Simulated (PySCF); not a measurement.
C$_{3}$H$_{7}$ClO$_{3}$Si

The calculation's input:

```
{"job": {"kind": "nmr", "xc": "PBE0", "basis": "pcSseg-1"}, "charge": 0, "multiplicity": 1}
O     -2.924439     0.643529    -0.198522
Si    -1.596063    -0.249102    -0.288545
O     -0.513738     0.411359    -1.324438
C      0.850756     0.157619    -1.165545
C      1.275391     0.385116     0.282982
Cl     3.019451     0.109636     0.434609
C      0.532002    -0.551130     1.232608
O     -0.846231    -0.334056     1.164247
H     -2.902058     1.560435     0.067333
H     -2.054180    -1.547305    -0.740212
H      1.393299     0.836002    -1.831642
H      1.079063    -0.875809    -1.454762
H      1.074760     1.423612     0.561472
H      0.763242    -1.591602     0.972432
H      0.844331    -0.370315     2.266071
```

Run with:

```sh
OMP_NUM_THREADS=1 python probes_run.py task.json out
```

Geometry: GFN2-xTB.

These are results of PySCF, PBE0/pcSseg-1, SCF density, gas phase, non-relativistic, not measurements.

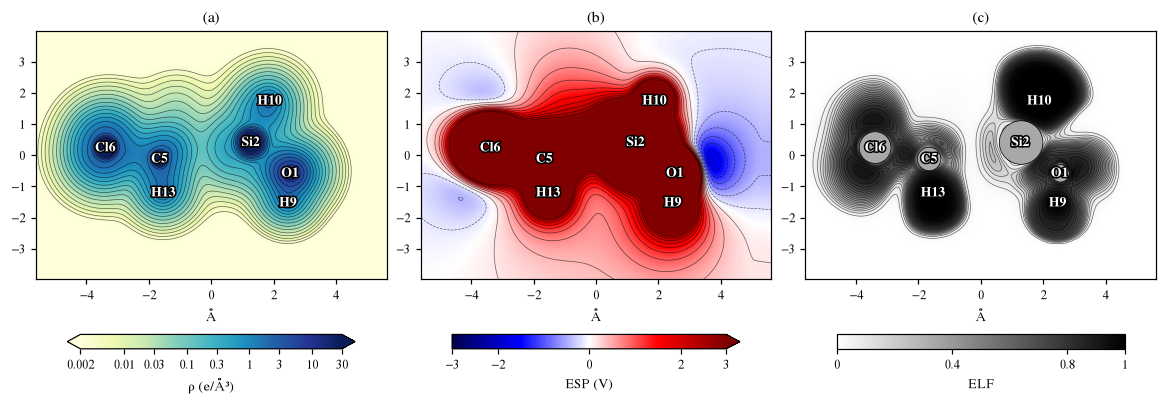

Figure 1. (a) total electron density; (b) molecular electrostatic potential; (c) electron localisation function on the plane of atoms Si2, O1 and H9. Grey discs cover the atomic cores in the ELF map.

**Describe what can be read from this map.**

- The section cuts through O, Si, C, Cl and H sites.
- Si–O (1.60 Å): ρ at the midpoint is about 1.2 e/Å³; the ELF peaks at about 0.85 between the atoms; a polar covalent bond.
- C–Cl (1.77 Å): ρ at the midpoint is about 1.3 e/Å³; the ELF peaks at about 0.90 between the atoms (localised, covalent bonding).
- O–H (0.95 Å): the density is about 3.7 e/Å³ at the midpoint; the ELF climbs to about 1 towards the hydrogen, as it does in any bond to H (an ordinary covalent bond to hydrogen).
- C–H (1.09 Å): ρ is about 2.1 e/Å³ halfway; the ELF climbs to about 1 towards the hydrogen (a covalent bond by its length).
- Si–H (1.45 Å): the density is about 0.86 e/Å³ at the midpoint; the ELF climbs to about 1 towards the hydrogen.
- The ELF also peaks beside O1 and Cl6, away from the bonds: lone-pair regions.
- In this plane, outside the dense part of the molecule, the potential is most negative (−1.7 V) near O1.

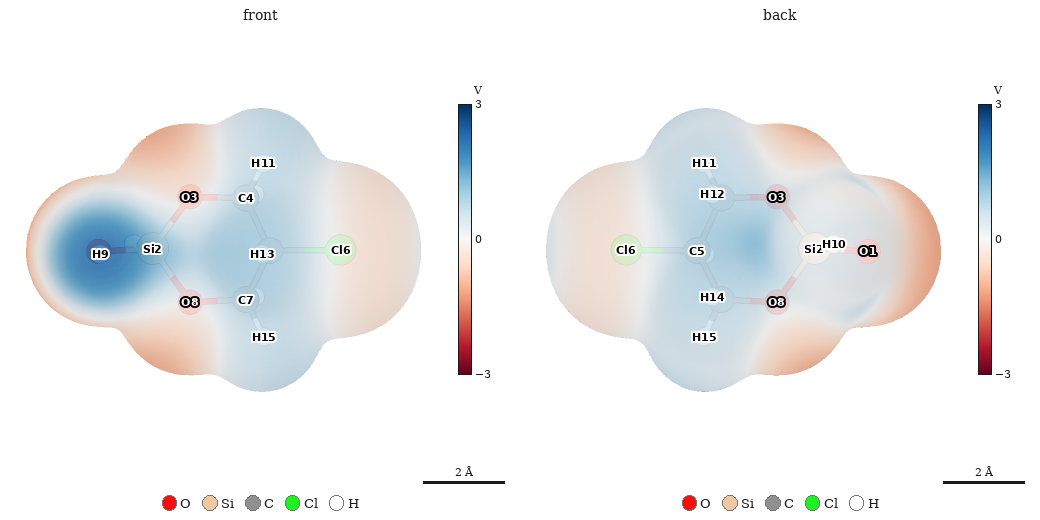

Figure 2. The electrostatic potential painted on the density surface at 0.001 e/bohr³, seen from the front and from behind; red is negative and blue positive.

**Where is the surface potential most negative and most positive?**

The most negative region (about −1.1 V, or −25 kcal/mol for a unit charge) lies over O1, the most positive (about +2.2 V, or +51 kcal/mol for a unit charge) over H9. Cl6 shows a σ-hole: about +0.2 V at the tip opposite its bond, against about −0.2 V on its flanks. O1 is a likely acceptor of a hydrogen bond.

The PBE0/pcSseg-1 NMR shielding run behind this (15 atoms in its input) took 67 s on one thread of Arm Neoverse N1, with a peak memory of 0.83 GiB. The host was shared with other jobs, which can slow a run.
